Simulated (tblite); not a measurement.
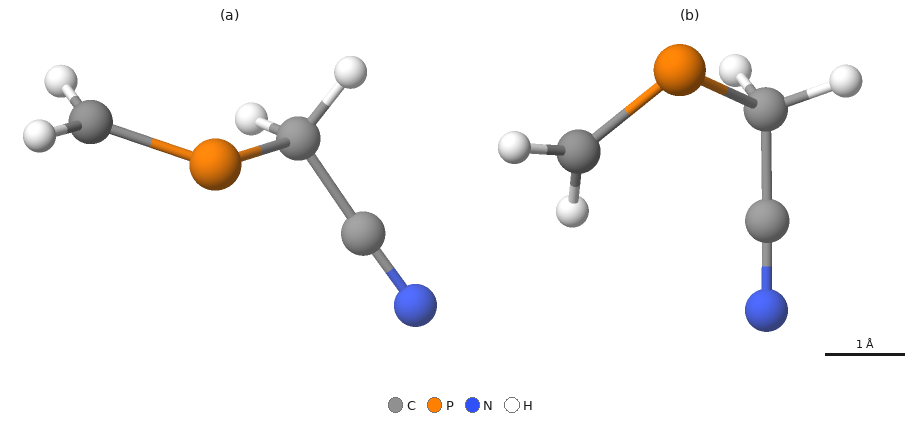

The structure of C3H4NP before (left) and after (right) a relaxation, at one scale.

Style: ball-and-stick. Shown at a tilt.

Computed with tblite, GFN2-xTB geometry optimisation, gas phase. 

### Summarise the run.

The largest move after the best rigid fit is that of an H atom, 1.78 Å. By element the largest moves are H 1.78 Å, N 1.41 Å, P 1.20 Å, C 0.75 Å. Near-neighbour distances that change, for instance: C–C 1.495 → 1.429 Å, C–P 1.847 → 1.898 Å, C–H 1.118 → 1.094 Å, C–H 1.094 → 1.077 Å. Bond angles that change, for instance: C–P–C 120.6° → 101.5°, P–C–H 117.7° → 124.6°, P–C–H 112.9° → 108.2°. Among other motions, groups turn about C–P by about 100°. The energy falls by 0.578 eV in 108 geometry steps.

Cost: the GFN2-xTB geometry optimisation behind this (9 atoms in its input) took 0.33 s on one thread of Arm Neoverse V2, with a peak memory of 0.18 GiB. The host was shared with other jobs.
